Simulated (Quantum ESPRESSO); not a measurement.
# BP(110), H on both faces: a series in the number of layers, part 11 of 12

What law, if any, do the results for BP(110), H on both faces follow against the number of layers?

Quantum ESPRESSO 7.5; plane-wave DFT, PBE, GBRV ultrasoft pseudopotentials.

So far. Step 11 (Relaxing the ions, 4 layers): The relaxation lowers the energy by 6 meV an atom. Step 14 (Relaxation with pw.x, 9 layers): The relaxation lowers the energy by 3 meV an atom.

## 17. Relaxing the ions, 11 layers

System of this step: BP(110), H on both faces, 11 layers. The cell holds 26 atoms: 4 H, 11 B and 11 P. Cell: a = 4.545 Å, b = 3.215 Å, c = 34.398 Å, α = 90.0°, β = 90.0°, γ = 90.0°. It derives from BP. Vacuum lies along c.

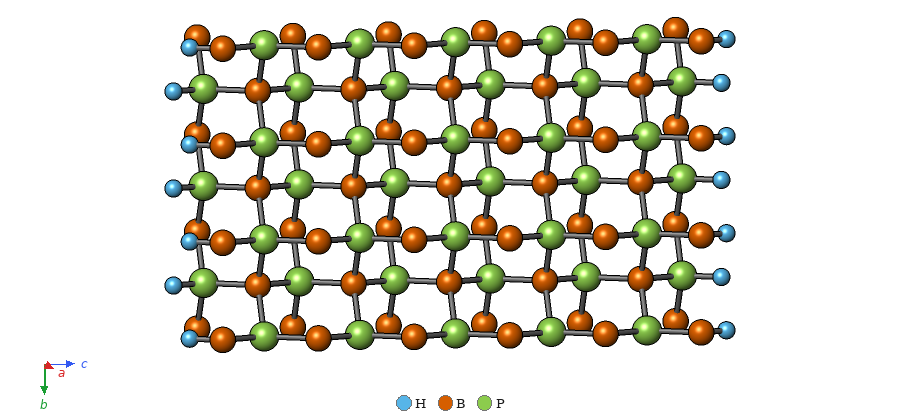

The cell of this step (hydrogen blue, boron orange, phosphorus green). 1×3×1 cells are drawn. Some periodic images of atoms are drawn too.

The input, m7.relax.in:

```
&control
  prefix = 'm7.relax'
  outdir = './out'
  pseudo_dir = './pseudo'
  nstep = 80
  forc_conv_thr = 0.0006
  calculation = 'relax'
/
&system
  ibrav = 0
  nat = 26
  ntyp = 3
  ecutwfc = 40
  ecutrho = 200
  occupations = 'smearing'
  smearing = 'fd'
  degauss = 0.002
/
&electrons
  conv_thr = 1e-08
  mixing_beta = 0.4
  electron_maxstep = 120
  mixing_mode = 'plain'
/
&ions
/
ATOMIC_SPECIES
  H   1.0080  h_pbe_v1.4.uspp.F.UPF
  B   10.8100  b_pbe_v1.4.uspp.F.UPF
  P   30.9738  p_pbe_v1.5.uspp.F.UPF
CELL_PARAMETERS angstrom
  4.54541306200000 0.00000000000000 0.00000000000000
  0.00000000000000 3.21512276000000 0.00000000000000
  0.00000000000000 0.00000000000000 34.39818188318572
ATOMIC_POSITIONS crystal
  H   0.431452941700 0.500000000000 0.232410454221
  H   0.847731797100 0.000000000000 0.237866121532
  B   0.000000000000 0.000000000000 0.266330472718
  P   0.250000000000 0.500000000000 0.266330472718
  B   0.500000000000 0.500000000000 0.313064378174
  P   0.750000000000 0.000000000000 0.313064378174
  B   0.000000000000 0.000000000000 0.359798283631
  P   0.250000000000 0.500000000000 0.359798283631
  B   0.500000000000 0.500000000000 0.406532189087
  P   0.750000000000 0.000000000000 0.406532189087
  B   0.000000000000 0.000000000000 0.453266094544
  P   0.250000000000 0.500000000000 0.453266094544
  B   0.500000000000 0.500000000000 0.500000000000
  P   0.750000000000 0.000000000000 0.500000000000
  B   0.000000000000 0.000000000000 0.546733905456
  P   0.250000000000 0.500000000000 0.546733905456
  B   0.500000000000 0.500000000000 0.593467810913
  P   0.750000000000 0.000000000000 0.593467810913
  B   0.000000000000 0.000000000000 0.640201716369
  P   0.250000000000 0.500000000000 0.640201716369
  B   0.500000000000 0.500000000000 0.686935621826
  P   0.750000000000 0.000000000000 0.686935621826
  B   0.000000000000 0.000000000000 0.733669527282
  P   0.250000000000 0.500000000000 0.733669527282
  H   0.847731797100 0.000000000000 0.762133878468
  H   0.431452941700 0.500000000000 0.767589545779
K_POINTS automatic
  4 6 1 0 0 0
```

The run is started by

```
OMP_NUM_THREADS=1 mpirun -n 4 pw.x -nk 2 -in m7.relax.in > m7.relax.out
```

The program printed:

```text
[banner, memory and clock lines left out]
Program PWSCF v.7.5 starts
[...]
Message from routine setup:
[...]
number of electrons       =        92.00
     number of Kohn-Sham states=           55
     kinetic-energy cutoff     =      40.0000  Ry
     charge density cutoff     =     200.0000  Ry
[...]
number of k points=    12  Fermi-Dirac smearing, width (Ry)=  0.0020
[...]
Dense  grid:   162137 G-vectors     FFT dimensions: (  40,  27, 300)
[...]
negative rho (up, down):  1.646E-04 0.000E+00
     Starting wfcs are   92 randomized atomic wfcs
[...]
negative rho (up, down):  1.888E-04 0.000E+00
[...]
estimated scf accuracy    <       1.92096479 Ry
[...]
negative rho (up, down):  2.362E-04 0.000E+00
[...]
estimated scf accuracy    <       0.29760139 Ry
[...]
negative rho (up, down):  3.152E-04 0.000E+00
[...]
estimated scf accuracy    <       0.05605107 Ry
[...]
negative rho (up, down):  4.096E-04 0.000E+00
[...]
estimated scf accuracy    <       0.05500339 Ry
[...]
negative rho (up, down):  4.402E-04 0.000E+00
[...]
estimated scf accuracy    <       0.00799218 Ry
[...]
negative rho (up, down):  4.527E-04 0.000E+00
[...]
estimated scf accuracy    <       0.00132012 Ry
[...]
negative rho (up, down):  4.673E-04 0.000E+00
[...]
estimated scf accuracy    <       0.00008994 Ry
[...]
negative rho (up, down):  4.765E-04 0.000E+00
[...]
estimated scf accuracy    <       0.00001727 Ry
[...]
negative rho (up, down):  4.790E-04 0.000E+00
[...]
estimated scf accuracy    <       0.00000204 Ry
[...]
negative rho (up, down):  4.804E-04 0.000E+00
[...]
estimated scf accuracy    <       0.00000251 Ry
[...]
negative rho (up, down):  4.809E-04 0.000E+00
[...]
estimated scf accuracy    <       0.00000021 Ry
[...]
negative rho (up, down):  4.813E-04 0.000E+00
[...]
estimated scf accuracy    <       0.00000001 Ry
[...]
negative rho (up, down):  4.815E-04 0.000E+00
[...]
estimated scf accuracy    <       0.00000002 Ry
[...]
negative rho (up, down):  4.818E-04 0.000E+00
[...]
the Fermi energy is     3.4975 ev
!    total energy              =    -246.37174467 Ry
     estimated scf accuracy    <          8.7E-10 Ry
     smearing contrib. (-TS)   =      -0.00000000 Ry
     internal energy E=F+TS    =    -246.37174467 Ry
[...]
one-electron contribution =   -4643.73931960 Ry
     hartree contribution      =    2353.55980968 Ry
     xc contribution           =    -101.56069674 Ry
     ewald contribution        =    2145.36846200 Ry
     convergence has been achieved in  14 iterations
     negative rho (up, down):  4.818E-04 0.000E+00
[...]
Total force =     0.061669     Total SCF correction =     0.000062
[...]
negative rho (up, down):  4.830E-04 0.000E+00
[...]
negative rho (up, down):  4.825E-04 0.000E+00
[...]
estimated scf accuracy    <       0.00024278 Ry
[...]
negative rho (up, down):  4.826E-04 0.000E+00
[...]
estimated scf accuracy    <       0.00007281 Ry
[...]
negative rho (up, down):  4.829E-04 0.000E+00
[...]
estimated scf accuracy    <       0.00003463 Ry
[...]
negative rho (up, down):  4.832E-04 0.000E+00
[...]
estimated scf accuracy    <       0.00001072 Ry
[...]
negative rho (up, down):  4.834E-04 0.000E+00
[...]
estimated scf accuracy    <       0.00000210 Ry
[...]
negative rho (up, down):  4.836E-04 0.000E+00
[...]
estimated scf accuracy    <       0.00000023 Ry
[...]
negative rho (up, down):  4.837E-04 0.000E+00
[...]
estimated scf accuracy    <       0.00000004 Ry
[...]
negative rho (up, down):  4.839E-04 0.000E+00
[...]
the Fermi energy is     3.4666 ev
!    total energy              =    -246.37432781 Ry
     estimated scf accuracy    <          4.4E-09 Ry
     smearing contrib. (-TS)   =      -0.00000000 Ry
     internal energy E=F+TS    =    -246.37432781 Ry
[...]
one-electron contribution =   -4645.68350382 Ry
     hartree contribution      =    2354.46772980 Ry
     xc contribution           =    -101.55722180 Ry
     ewald contribution        =    2146.39866800 Ry
     convergence has been achieved in   8 iterations
     negative rho (up, down):  4.839E-04 0.000E+00
[...]
Total force =     0.031008     Total SCF correction =     0.000059
[...]
negative rho (up, down):  4.860E-04 0.000E+00
[...]
negative rho (up, down):  4.854E-04 0.000E+00
[...]
estimated scf accuracy    <       0.00021129 Ry
[...]
negative rho (up, down):  4.856E-04 0.000E+00
[...]
estimated scf accuracy    <       0.00006527 Ry
[...]
negative rho (up, down):  4.854E-04 0.000E+00
[...]
estimated scf accuracy    <       0.00002429 Ry
[...]
negative rho (up, down):  4.855E-04 0.000E+00
[...]
estimated scf accuracy    <       0.00001230 Ry
[...]
negative rho (up, down):  4.856E-04 0.000E+00
[...]
estimated scf accuracy    <       0.00000249 Ry
[...]
negative rho (up, down):  4.857E-04 0.000E+00
[...]
estimated scf accuracy    <       0.00000023 Ry
[...]
negative rho (up, down):  4.858E-04 0.000E+00
[...]
estimated scf accuracy    <       0.00000003 Ry
[...]
negative rho (up, down):  4.858E-04 0.000E+00
[...]
estimated scf accuracy    <          4.8E-09 Ry
[...]
negative rho (up, down):  4.859E-04 0.000E+00
[...]
the Fermi energy is     3.4464 ev
!    total energy              =    -246.37566620 Ry
     estimated scf accuracy    <          6.1E-10 Ry
     smearing contrib. (-TS)   =      -0.00000000 Ry
     internal energy E=F+TS    =    -246.37566620 Ry
[...]
one-electron contribution =   -4646.16739222 Ry
     hartree contribution      =    2354.67111417 Ry
     xc contribution           =    -101.56694257 Ry
     ewald contribution        =    2146.68755442 Ry
     convergence has been achieved in   9 iterations
     negative rho (up, down):  4.859E-04 0.000E+00
[...]
Total force =     0.023463     Total SCF correction =     0.000030
[...]
negative rho (up, down):  4.878E-04 0.000E+00
[...]
negative rho (up, down):  4.871E-04 0.000E+00
[...]
estimated scf accuracy    <       0.00020364 Ry
[...]
negative rho (up, down):  4.869E-04 0.000E+00
[...]
estimated scf accuracy    <       0.00006139 Ry
[...]
negative rho (up, down):  4.866E-04 0.000E+00
[...]
estimated scf accuracy    <       0.00002445 Ry
[...]
negative rho (up, down):  4.866E-04 0.000E+00
[...]
estimated scf accuracy    <       0.00000996 Ry
[...]
negative rho (up, down):  4.866E-04 0.000E+00
[...]
estimated scf accuracy    <       0.00000222 Ry
[...]
negative rho (up, down):  4.866E-04 0.000E+00
[...]
estimated scf accuracy    <       0.00000021 Ry
[...]
negative rho (up, down):  4.866E-04 0.000E+00
[...]
estimated scf accuracy    <       0.00000002 Ry
[...]
negative rho (up, down):  4.866E-04 0.000E+00
[...]
estimated scf accuracy    <          4.0E-09 Ry
[...]
negative rho (up, down):  4.867E-04 0.000E+00
[...]
the Fermi energy is     3.4394 ev
!    total energy              =    -246.37645441 Ry
     estimated scf accuracy    <          4.8E-10 Ry
     smearing contrib. (-TS)   =      -0.00000000 Ry
     internal energy E=F+TS    =    -246.37645441 Ry
[...]
one-electron contribution =   -4646.02849708 Ry
     hartree contribution      =    2354.58413112 Ry
     xc contribution           =    -101.58236580 Ry
     ewald contribution        =    2146.65027736 Ry
     convergence has been achieved in   9 iterations
     negative rho (up, down):  4.867E-04 0.000E+00
[...]
Total force =     0.017798     Total SCF correction =     0.000031
[...]
negative rho (up, down):  4.880E-04 0.000E+00
[...]
negative rho (up, down):  4.872E-04 0.000E+00
[...]
estimated scf accuracy    <       0.00008410 Ry
[...]
negative rho (up, down):  4.869E-04 0.000E+00
[...]
estimated scf accuracy    <       0.00002591 Ry
[...]
negative rho (up, down):  4.866E-04 0.000E+00
[...]
estimated scf accuracy    <       0.00002307 Ry
[...]
negative rho (up, down):  4.865E-04 0.000E+00
[...]
estimated scf accuracy    <       0.00000331 Ry
[...]
negative rho (up, down):  4.864E-04 0.000E+00
[...]
estimated scf accuracy    <       0.00000050 Ry
[...]
negative rho (up, down):  4.864E-04 0.000E+00
[...]
estimated scf accuracy    <       0.00000005 Ry
[...]
negative rho (up, down):  4.864E-04 0.000E+00
[...]
estimated scf accuracy    <          9.9E-09 Ry
[...]
negative rho (up, down):  4.864E-04 0.000E+00
[...]
estimated scf accuracy    <          1.5E-09 Ry
[...]
negative rho (up, down):  4.864E-04 0.000E+00
[...]
the Fermi energy is     3.4437 ev
!    total energy              =    -246.37678990 Ry
     estimated scf accuracy    <          2.2E-10 Ry
     smearing contrib. (-TS)   =      -0.00000000 Ry
     internal energy E=F+TS    =    -246.37678990 Ry
[...]
one-electron contribution =   -4646.09598901 Ry
     hartree contribution      =    2354.61496840 Ry
     xc contribution           =    -101.59351098 Ry
     ewald contribution        =    2146.69774169 Ry
     convergence has been achieved in   9 iterations
     negative rho (up, down):  4.864E-04 0.000E+00
[...]
Total force =     0.011771     Total SCF correction =     0.000016
[...]
negative rho (up, down):  4.871E-04 0.000E+00
[...]
negative rho (up, down):  4.865E-04 0.000E+00
[...]
estimated scf accuracy    <       0.00004949 Ry
[...]
negative rho (up, down):  4.861E-04 0.000E+00
[...]
estimated scf accuracy    <       0.00001234 Ry
[...]
negative rho (up, down):  4.859E-04 0.000E+00
[...]
estimated scf accuracy    <       0.00001457 Ry
[...]
negative rho (up, down):  4.858E-04 0.000E+00
[...]
estimated scf accuracy    <       0.00000105 Ry
[...]
negative rho (up, down):  4.857E-04 0.000E+00
[...]
estimated scf accuracy    <       0.00000016 Ry
[...]
negative rho (up, down):  4.857E-04 0.000E+00
[...]
estimated scf accuracy    <       0.00000003 Ry
[...]
negative rho (up, down):  4.857E-04 0.000E+00
[...]
estimated scf accuracy    <          9.1E-09 Ry
[...]
negative rho (up, down):  4.857E-04 0.000E+00
[...]
estimated scf accuracy    <          8.8E-10 Ry
[...]
negative rho (up, down):  4.857E-04 0.000E+00
[...]
the Fermi energy is     3.4501 ev
!    total energy              =    -246.37697164 Ry
     estimated scf accuracy    <          2.5E-10 Ry
     smearing contrib. (-TS)   =      -0.00000000 Ry
     internal energy E=F+TS    =    -246.37697164 Ry
[...]
one-electron contribution =   -4646.76618373 Ry
     hartree contribution      =    2354.94845455 Ry
     xc contribution           =    -101.59960819 Ry
     ewald contribution        =    2147.04036574 Ry
     convergence has been achieved in   9 iterations
     negative rho (up, down):  4.857E-04 0.000E+00
[...]
the Fermi energy is     3.4553 ev
!    total energy              =    -246.37720220 Ry
     estimated scf accuracy    <          2.5E-11 Ry
     smearing contrib. (-TS)   =      -0.00000000 Ry
     internal energy E=F+TS    =    -246.37720220 Ry
[...]
one-electron contribution =   -4649.84426055 Ry
     hartree contribution      =    2356.47418879 Ry
     xc contribution           =    -101.60501491 Ry
     ewald contribution        =    2148.59788447 Ry
     convergence has been achieved in  10 iterations
     negative rho (up, down):  4.841E-04 0.000E+00
[...]
Total force =     0.006588     Total SCF correction =     0.000013
[...]
negative rho (up, down):  4.841E-04 0.000E+00
[...]
negative rho (up, down):  4.839E-04 0.000E+00
[...]
estimated scf accuracy    <       0.00001798 Ry
[...]
negative rho (up, down):  4.837E-04 0.000E+00
[...]
estimated scf accuracy    <       0.00000475 Ry
[...]
negative rho (up, down):  4.837E-04 0.000E+00
[...]
estimated scf accuracy    <       0.00000288 Ry
[...]
negative rho (up, down):  4.837E-04 0.000E+00
[...]
estimated scf accuracy    <       0.00000100 Ry
[...]
negative rho (up, down):  4.837E-04 0.000E+00
[...]
estimated scf accuracy    <       0.00000014 Ry
[...]
negative rho (up, down):  4.837E-04 0.000E+00
[...]
estimated scf accuracy    <       0.00000002 Ry
[...]
negative rho (up, down):  4.837E-04 0.000E+00
[...]
estimated scf accuracy    <          2.0E-09 Ry
[...]
negative rho (up, down):  4.837E-04 0.000E+00
[...]
estimated scf accuracy    <          3.9E-10 Ry
[...]
negative rho (up, down):  4.837E-04 0.000E+00
[...]
the Fermi energy is     3.4519 ev
!    total energy              =    -246.37725588 Ry
     estimated scf accuracy    <          4.6E-11 Ry
     smearing contrib. (-TS)   =      -0.00000000 Ry
     internal energy E=F+TS    =    -246.37725588 Ry
[...]
one-electron contribution =   -4651.38412026 Ry
     hartree contribution      =    2357.23784119 Ry
     xc contribution           =    -101.60612544 Ry
     ewald contribution        =    2149.37514862 Ry
     convergence has been achieved in   9 iterations
     negative rho (up, down):  4.837E-04 0.000E+00
[...]
Total force =     0.004689     Total SCF correction =     0.000015
[...]
```

Run time: 16 min. Hardware: 4 MPI ranks of Arm Neoverse V2, shared host; peak memory 1.2 GiB.

The steps of the relaxation:

| step | energy less that of the first step (eV) | largest force (eV/Å) |
| --- | --- | --- |
| 1 | 0.0000 | 0.8169 |
| 2 | -0.0351 | 0.3937 |
| 3 | -0.0534 | 0.3532 |
| 4 | -0.0641 | 0.1774 |
| 5 | -0.0686 | 0.1237 |
| 6 | -0.0711 | 0.0685 |
| 7 | -0.0730 | 0.0757 |
| 8 | -0.0743 | 0.0561 |
| 9 | -0.0750 | 0.0406 |
| 10 | -0.0754 | 0.0423 |
| 11 | -0.0757 | 0.0315 |
| 12 | -0.0759 | 0.0302 |
| 13 | -0.0761 | 0.0192 |
| 14 | -0.0762 | 0.0155 |

The atoms that moved most (Å):

| atom | dx | dy | dz | length |
| --- | --- | --- | --- | --- |
| H26 | -0.042 | 0.000 | -0.056 | 0.070 |
| H1 | -0.042 | 0.000 | 0.056 | 0.070 |
| P4 | -0.038 | 0.000 | 0.051 | 0.064 |
| P24 | -0.038 | 0.000 | -0.051 | 0.064 |
| H2 | 0.021 | 0.000 | -0.031 | 0.038 |
| H25 | 0.021 | 0.000 | 0.031 | 0.038 |
| B5 | 0.012 | 0.000 | -0.005 | 0.013 |
| B21 | 0.012 | 0.000 | 0.005 | 0.013 |

Final coordinates:

```cif
data_structure
_symmetry_space_group_name_H-M 'P 1'
_symmetry_Int_Tables_number 1
_cell_length_a 4.5454
_cell_length_b 3.2151
_cell_length_c 34.3982
_cell_angle_alpha 90.000
_cell_angle_beta 90.000
_cell_angle_gamma 90.000
_cell_volume 502.70
loop_
_atom_site_label
_atom_site_type_symbol
_atom_site_fract_x
_atom_site_fract_y
_atom_site_fract_z
_atom_site_occupancy
H1 H 0.42221 0.50000 0.23403 1
H2 H 0.85245 0.00000 0.23696 1
B3 B 0.00114 0.00000 0.26615 1
P4 P 0.24167 0.50000 0.26781 1
B5 B 0.50260 0.50000 0.31293 1
P6 P 0.75151 0.00000 0.31283 1
B7 B 0.00060 0.00000 0.35968 1
P8 P 0.25111 0.50000 0.35972 1
B9 B 0.50156 0.50000 0.40644 1
P10 P 0.75141 0.00000 0.40647 1
B11 B 0.00099 0.00000 0.45322 1
P12 P 0.25106 0.50000 0.45319 1
B13 B 0.50080 0.50000 0.50000 1
P14 P 0.75095 0.00000 0.50000 1
B15 B 0.00099 0.00000 0.54678 1
P16 P 0.25106 0.50000 0.54681 1
B17 B 0.50156 0.50000 0.59356 1
P18 P 0.75141 0.00000 0.59353 1
B19 B 0.00060 0.00000 0.64032 1
P20 P 0.25111 0.50000 0.64028 1
B21 B 0.50260 0.50000 0.68707 1
P22 P 0.75151 0.00000 0.68717 1
B23 B 0.00114 0.00000 0.73385 1
P24 P 0.24167 0.50000 0.73219 1
H25 H 0.85245 0.00000 0.76304 1
H26 H 0.42221 0.50000 0.76597 1
```

The relaxation lowers the energy by 3 meV an atom.

This step gave:

| Property | Result |
| --- | --- |
| free energy | -3352.1346 eV |
| Fermi energy | 3.445 eV |

[end of part 11 of 12]

[Logs are printed without paths, hosts, clocks, repeated set-up lines and the standing remarks that a program may print on its own settings, such as how far it seeks lower states.]

[Hosts, paths, dates, database ids (printed as entryN), source tags and the programs' standing remarks are cut or masked in the printed files.]

[Maps of the electrostatic potential energy from the unnamed code leave out the sawtooth potential of an applied field or a dipole correction, so their vacuum need not be flat; planar profiles and work functions include it.]
